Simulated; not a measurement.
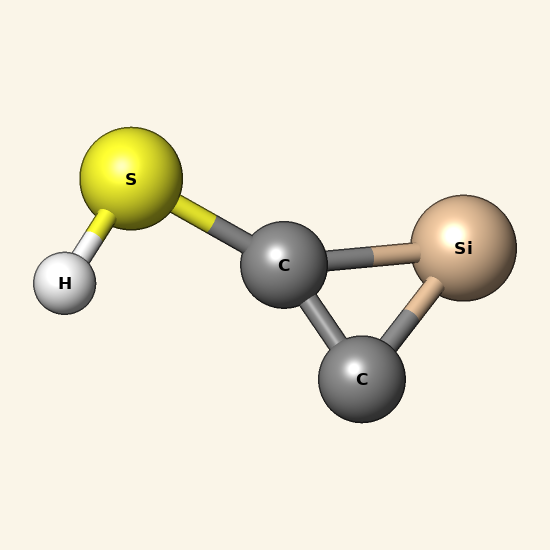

Every bond is drawn as one stick, whatever its order.

State: neutral, doublet.

**What is the molecular formula?**

C₂HSSi, 5 atoms: 2 carbon, 1 hydrogen, 1 sulfur and 1 silicon.

**How many atoms are distinct by symmetry?**

5: 1 C, 1 Si, 1 C, 1 S, 1 H.

**What is the point group of this geometry?**

Cs.

More results for the same structure follow; atom numbers are the same in all pictures, views and colours differ. Computed geometry: PBE0-D4/def2-TZVP optimisation. No frequency run is at hand to confirm it as a minimum.

**Electronic properties**

No frequency run is at hand to confirm it as a minimum. Method: UHF-CCSD(T), frozen core/def2-TZVPP.

Predict the main results.

- ⟨S²⟩ of the determinant: 0.784
- T1 diagnostic: 0.024

**Dipole moment**

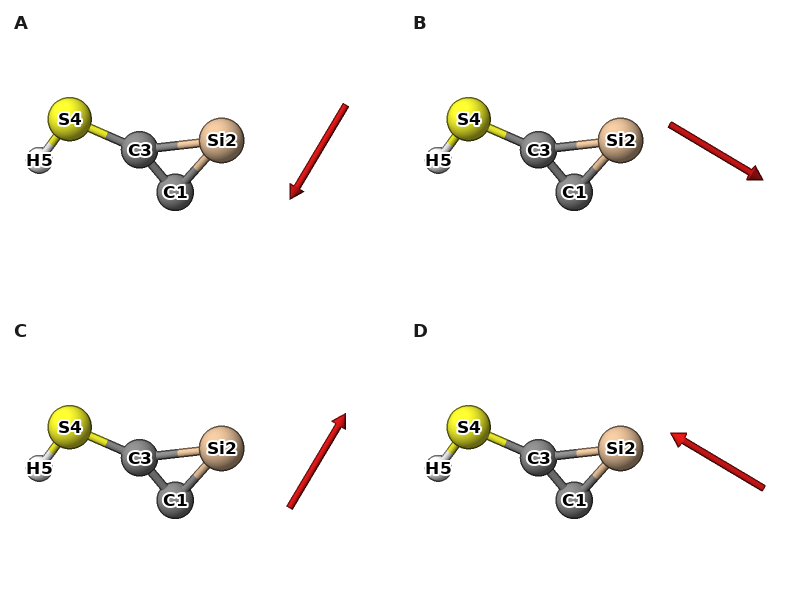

The same molecule four times, each with an arrow. No frequency run is at hand to confirm it as a minimum. Method: UKS PBE0-D4/def2-TZVP.

**Which arrow points along the dipole moment, from the negative to the positive end?**

D. The dipole moment is 1.05 D; it points from the side of C1, Si2 to the side of S4, H5 (the outermost atoms at the two ends).

**Charges**

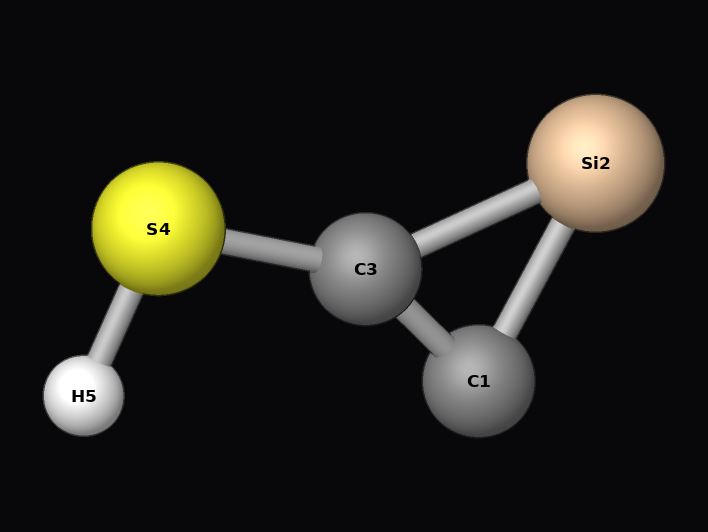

The questions are on Mulliken charges. No frequency run is at hand to confirm it as a minimum. Properties computed with UKS PBE0-D4/def2-TZVP.

**Which atom carries the highest charge (most positive or least negative)?**

Si2, H5 (0.16 e).

**And the lowest?**

C1 (−0.17 e).

Give the Mulliken charges atom by atom.

```csv
atom,value (e)
C1,−0.17
Si2,0.16
C3,−0.05
S4,−0.10
H5,0.16
```

Mulliken values depend strongly on the basis set and can even reverse the polarity of a bond.

Wall times with 5 atoms in the input: PBE0-D4/def2-TZVP, 28 s; CCSD(T)/def2-TZVPP, 75 s. They ran on 2 threads of Arm Neoverse V1. Launch command: `dft run in.yaml --threads 2 --pin off --events-out ev --progress --plain --max-ram 4352MiB`. The times give a sense of scale, and aren't a controlled comparison. The hosts were shared, so the times are rough. The program was a development build.
